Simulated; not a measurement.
Single-point calculation of Th₄H₇

- system: Th₄H₇ (defect cell, 11 atoms in the cell)
- method: DFT PBE, scalar-relativistic, plane waves, PAW, no spin polarisation

Figures and captions count atoms from 1; the log counts them from 0 in places.

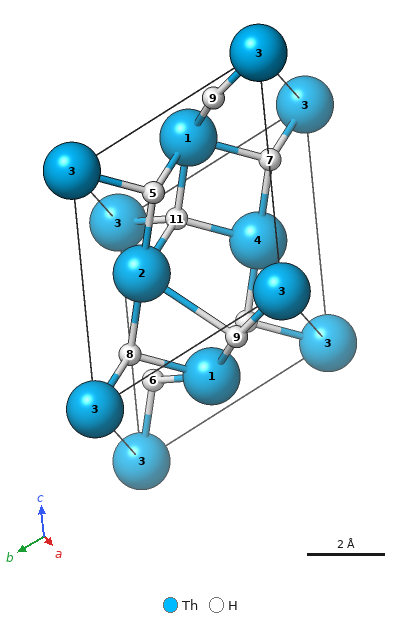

Fig. 1: The structure (ball-and-stick view of the cell of the calculation, seen at an oblique angle; atoms are numbered from 1 in the order of the input).

**The input**
```yaml
crystal:
  lattice:
    - [4.0656074621, 4.0656074621, 0.0]
    - [4.0656074621, -4.0656074621, 0.0]
    - [-4.0656074621, 0.0, -4.9157668018]
  atoms:
    - { symbol: Th, position: [0.5, 0.5, 0.0] }
    - { symbol: Th, position: [0.25, 0.75, 0.5] }
    - { symbol: Th, position: [0.0, 0.0, 0.0] }
    - { symbol: Th, position: [0.75, 0.25, 0.5] }
    - { symbol: H, position: [0.125, 0.625, 0.75] }
    - { symbol: H, position: [0.875, 0.875, 0.25] }
    - { symbol: H, position: [0.625, 0.125, 0.75] }
    - { symbol: H, position: [0.375, 0.875, 0.25] }
    - { symbol: H, position: [0.2069560019, 0.2930439981, 1.0] }
    - { symbol: H, position: [0.875, 0.375, 0.25] }
    - { symbol: H, position: [0.625, 0.625, 0.75] }
basis:
  ecutwfc: 420
kpoints:
  mp_grid: { grid: [6, 6, 6] }
hamiltonian:
  xc: pbe
scf:
  occupations: { method: gaussian, width: 0.15 }
output:
  forces: true
  stress: true
  eigenvalues: true
  write_density: true
  write_potential: true
  elf: true
  volumetric_format: npy
```

Hardware: 4 threads of Arm Neoverse V1, 24 GiB of memory available, shared host.

Run as:
```bash
dft run input.yaml --threads 4 --pin off --max-ram 10240MiB --backend cpu --events-out ev --progress --plain --runs-dir out
```

**The program's output**
```
Engine: dft, aarch64-unknown-linux-gnu
Pseudopotentials: kind: paw
Pseudopotential: Th, paw, valence charge 12, recommended cutoff 420 eV (normal), Th.paw
Pseudopotential: H, paw, valence charge 1, recommended cutoff 420 eV (normal), H.paw
Functional definition: PBE
  parameter kappa = 0.804
  parameter beta = 0.06672455060314922
  exchange = pbe_x(kappa = kappa, mu = beta*pi^2/3)
  correlation = pbe_c(beta = beta)
Crystal: 11 atoms, lattice volume = 162.507 Å³
Basis set: ecut = 420 eV, 3177 PW (Γ), exchange–correlation on 80×80×90 points (8 copies of the dense FFT grid, shifted against one another)
Bands: 39, of which v1, the nominal top of the filled ones, is band 28 counted from 1 (27 counted from 0)
Symmetry: 4 space group operations
Space group: Fmm2 (ITA 42), of the structure as read, at distance tolerance 5.5e-5 Å
k-points: 46 of 216 (time reversal used)
Non-local potential: Th, projectors of the file, l = 0: 3, l = 1: 2, l = 2: 2, l = 3: 3
Non-local potential: H, projectors of the file, l = 0: 2, l = 1: 1
PAW form: soft (Blöchl's): semilocal exchange-correlation on the pseudo side does not see the compensation charge
PAW one-centre angular grid: Th, 590 points (default); XC on 64 Gauss nodes
PAW one-centre angular grid: H, 110 points (default); XC on 64 Gauss nodes
Initial density: superposition of atomic densities (neutral atoms: chi_scale 0, normalization atom), corrected by the library's trained network
Initial wavefunctions: pseudopotential atomic-orbital guess
Functional: x = pbe(κ = 0.804, μ = 0.2195149727645171), c = pbe(β = 0.06672455060314922)
SCF iter   1: F=—  HF=-53049.823444 eV  |F-HF|=—  |Δ(HF+E_count)|=         —  Δρ=4.45e-3  dr2=2.82e-2  ethr=1.77e-3  ⟨swp⟩=4.7  Hψ=7394  notcnv=0
preconditioner: auto → Kerker (q_TF=auto, 2.278 Å⁻¹)  [metal: Δε(μ)=0.023 eV  Ē_g=11.812 eV  σ=0.150 eV  W_gap=0.09  n_scr=34 (ndim 8)  ℏωp=20.0 eV  f_vac=0.000  D(μ)=4.66/eV (n_scr^D=34)]
SCF iter   2: F=—  HF=-53049.821584 eV  |F-HF|=—  |Δ(HF+E_count)|=   1.86e-3  Δρ=2.69e-3  dr2=1.14e-2  ethr=5.13e-5  ⟨swp⟩=2.1  Hψ=2926  notcnv=0  defer=2
SCF iter   3: F=—  HF=-53049.821972 eV  |F-HF|=—  |Δ(HF+E_count)|=   3.88e-4  Δρ=4.44e-4  dr2=3.91e-4  ethr=2.08e-5  ⟨swp⟩=2.4  Hψ=2539  notcnv=0  defer=2
SCF iter   4: F=—  HF=-53049.821947 eV  |F-HF|=—  |Δ(HF+E_count)|=   2.47e-5  Δρ=1.07e-4  dr2=2.38e-5  ethr=7.12e-7  ⟨swp⟩=2.2  Hψ=2289  notcnv=0  defer=2
SCF iter   5: F=—  HF=-53049.822032 eV  |F-HF|=—  |Δ(HF+E_count)|=   8.50e-5  Δρ=2.74e-5  dr2=1.32e-6  ethr=4.33e-8  ⟨swp⟩=2.6  Hψ=2818  notcnv=0  defer=3
SCF iter   6: F=-53049.822032 eV  HF=-53049.822032 eV  |F-HF|=2.84e-9  |Δ(HF+E_count)|=   4.13e-8  Δρ=4.65e-6  dr2=4.31e-8  ethr=1.82e-10  ⟨swp⟩=19.3  Hψ=16457  notcnv=0
SCF 1 converged in 6 iterations: F = -53049.822032 eV  dr2 = 4.31e-8
  greatest PAW one-centre occupation: 0.979 electrons in one spin orbital (limit 2), on the Th atom at site 3 (counted from 0), in its partial waves of l = 0
SCF converged after 6 iterations
Free energy (F): -53049.822032 eV
Harris-Foulkes:  -53049.822032 eV  (|F-HF|=2.84e-9)
Internal energy: -53049.769553 eV  (E = F + TS)
E sigma→0 (E₀):  -53049.795792 eV
Entropy (-TS):   -0.052479 eV (-4.771 meV/atom)
Fermi energy:    12.796510 eV
--- Per-component energies (eV) ---
  E_band       = -120.157344
  E_kinetic    = 996.107488
  E_local      = -1540.287457  (includes V_loc(G=0)·N_el)
  E_nonlocal   = 640.403528
  E_hartree    = 382.144096
  E_xc         = -1619.329952
  E_vxc        = -792.793614  (∫ρ·V_xc dr)
  E_paw        = -48195.926287  (= ΣΔE_a)
  E_vpaw       = -187.869975  (= ΣTr[D̂ρ^β])
  E_aug_tail   = -0.008468  (compensation charges beyond the density's cutoff)
  E_ewald      = -3712.872500
  E_smearing   = -0.052479  (= −TS)
  E_closure    = 0.000000  (closes the sum)
  Σ components = -53049.822032   (vs F -53049.822032, Δ=0.00e0)
--- Forces (eV/Å), atoms counted from 1 ---
  atom   1  Th     0.47221815     0.09160261     0.00000000
  atom   2  Th     0.00000000     0.17530510     0.07789697
  atom   3  Th    -0.47221815     0.09160261     0.00000000
  atom   4  Th     0.00000000     0.17530510    -0.07789697
  atom   5  H     -0.01850461    -0.00007965     0.00688993
  atom   6  H      0.00000000     0.03946987    -0.04542627
  atom   7  H      0.01850461    -0.00007965     0.00688993
  atom   8  H     -0.01850461    -0.00007965    -0.00688993
  atom   9  H      0.00000000    -0.61246284     0.00000000
  atom  10  H      0.01850461    -0.00007965    -0.00688993
  atom  11  H     -0.00000000     0.03946987     0.04542627
  max |Σ_I F_I| component: 2.63e-5 eV/Å
--- Stress (GPa, compression-positive) ---
        3.988433       0.000000       0.000000
        0.000000      -1.493595       0.000000
        0.000000       0.000000      -1.493178
  P = ⅓ Tr σ = 0.3339 GPa (3.339 kbar)
--- Band table (eV; the first three rows and the last of 46) ---
  k-point 0: bands = ["-27.1704", "-27.1178", "-26.8243", "-26.8049", "-5.6691", "-5.4715", "-5.2698", "-5.2519", "-5.2381", "-5.1207", "-5.0924", "-5.0386", "-4.8019", "-4.3849", "-4.3844", "-4.3413", "4.9307", "6.2954", "8.3639", "8.3688", "8.8129", "8.8195", "9.7159", "10.5677", "11.8312", "11.8766", "12.9997", "13.0314", "13.3151", "13.4287", "13.5143", "13.6114", "13.9794", "13.9974", "14.2053", "14.2444", "14.2578", "14.2943", "14.3579"]
  k-point 1: bands = ["-27.1658", "-27.1181", "-26.8288", "-26.8052", "-5.6810", "-5.6430", "-5.4976", "-5.0839", "-5.0630", "-5.0254", "-5.0018", "-4.9575", "-4.7835", "-4.4629", "-4.4311", "-4.4275", "5.2309", "6.4015", "7.7270", "8.2893", "8.9509", "8.9673", "9.5490", "10.7728", "11.1694", "11.2177", "12.7686", "13.0561", "13.0890", "13.9309", "13.9718", "14.0855", "14.1416", "14.1739", "14.1855", "14.2202", "14.2257", "14.2691", "14.2911"]
  k-point 2: bands = ["-27.1562", "-27.1185", "-26.8382", "-26.8056", "-5.8826", "-5.7493", "-5.4141", "-5.0114", "-4.9860", "-4.9196", "-4.7532", "-4.7496", "-4.7464", "-4.7414", "-4.5513", "-4.5341", "6.0247", "6.7019", "7.2380", "7.6994", "8.1527", "9.3745", "9.5827", "10.3276", "10.5849", "11.0867", "12.5408", "13.2203", "13.2227", "13.9049", "13.9441", "14.0158", "14.0614", "14.1235", "14.2583", "14.3223", "14.4351", "14.4473", "14.5242"]
  k-point 45: bands = ["-27.1352", "-27.1345", "-26.8248", "-26.8239", "-5.8705", "-5.7468", "-5.5256", "-5.3161", "-5.0577", "-4.8700", "-4.8470", "-4.7774", "-4.6288", "-4.5606", "-4.4681", "-4.3683", "6.0745", "6.2021", "7.1907", "8.3653", "8.7606", "8.9519", "9.5461", "11.8517", "11.9785", "12.3530", "12.5947", "12.6112", "13.4093", "13.4742", "13.5156", "13.5244", "13.6620", "13.7130", "13.7358", "13.8158", "14.1737", "14.2008", "14.2945"]
```

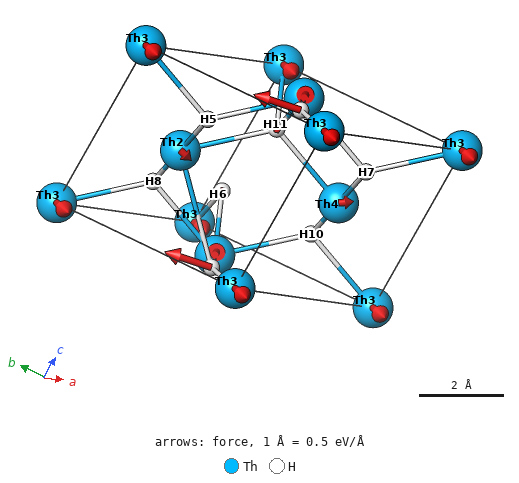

Fig. 2: Forces on the atoms as red arrows (ball-and-stick view of the cell of the calculation, seen at an oblique angle; atoms are numbered from 1 in the order of the input); the smallest are left out. The largest act on H9 (0.61 eV/Å); Th1, Th3 (0.48 eV/Å); Th2, Th4 (0.19 eV/Å). The geometry is not a stationary point of this energy.

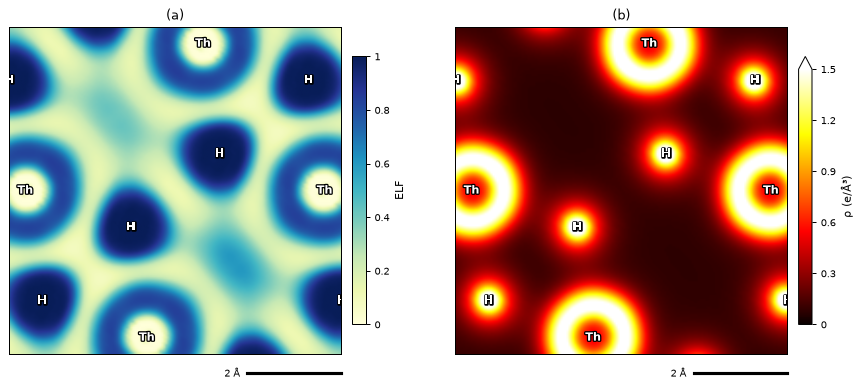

Fig. 3: (a) ELF; (b) valence pseudo-density on the (11̄0) plane of the calculation cell. The plane passes through Th and H nuclei. Th–H (2.38 Å): the density is about 0.47 e/Å³ at the midpoint, with its minimum of 0.27 e/Å³ about 1.5 Å from Th; the ELF climbs to about 1 towards the hydrogen. Away from the nuclei the density in this plane falls to 0.08 e/Å³ at its lowest. 5. The strong features right at Th lie inside the PAW spheres (semicore, d or f shells) and say nothing about bonding. In a PAW calculation such maps are meaningful between the atoms, not at the nuclei.

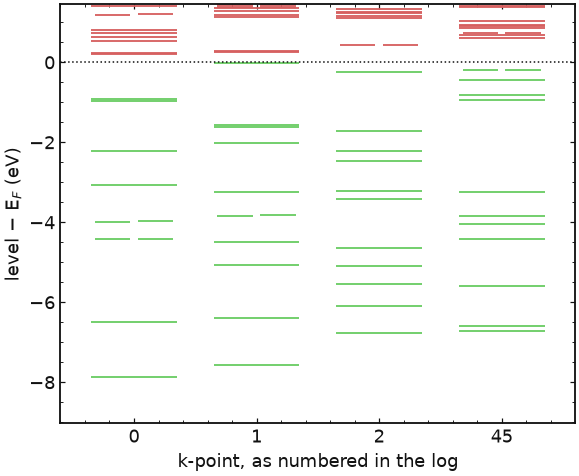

Fig. 4: Kohn–Sham levels near the Fermi level (dotted) at the few k-points that the log prints; levels within 0.02 eV of each other stand side by side. The system is metallic on the full mesh.

**Summary**

| quantity | value |
| --- | --- |
| outcome | converged |
| electrons treated | 55 |
| free energy | −53049.8220 eV |
| Fermi energy | 12.797 eV |
| gap on the k-point mesh | none (metallic) |
| pressure | 0.33 GPa |
| largest force (length of the vector) | 0.612 eV/Å |
| wall time | 9.5 s (CPU time 37 s) |
| peak memory | 0.59 GiB |

**Notes**

Spin–orbit coupling is left out, which matters for Th.
